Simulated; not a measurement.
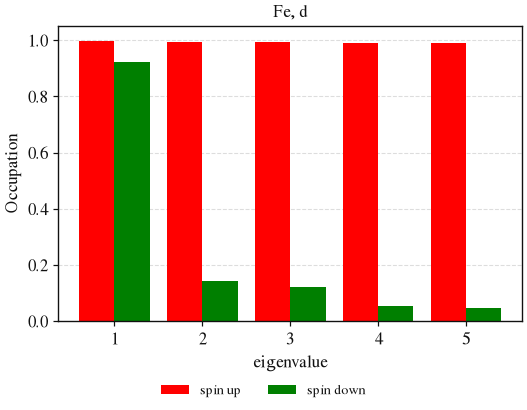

Eigenvalues of the local occupation matrix of the d shell (Löwdin-orthogonalised atomic projectors).

Calculation on Sr4Ti3FeO12 (defect cell), 20 atoms in the cell, cell charge −2 e; a = 5.55 Å, b = 5.55 Å, c = 7.85 Å, α = 90.00°, β = 90.00°, γ = 90.00°.

DFT with r2SCAN, PAW plane waves, Ueff = 2.21 eV on Fe d, spin-polarised, 3×3×3 k mesh.

How many states of the shell are filled, counting eigenvalues over 0.6?

Counting eigenvalues over 0.6 as filled, Fe has 6 filled d states (d⁶), 5 up and 1 down, high spin; the eigenvalues sum to 6.2. The small eigenvalues come from mixing with neighbours' orbitals.

The cell carries a charge of -2 e on a uniform background.

Run time: the run behind this (20 atoms in its input) needed 60 s of wall time on 4 threads (processor not recorded). The program was a development build.
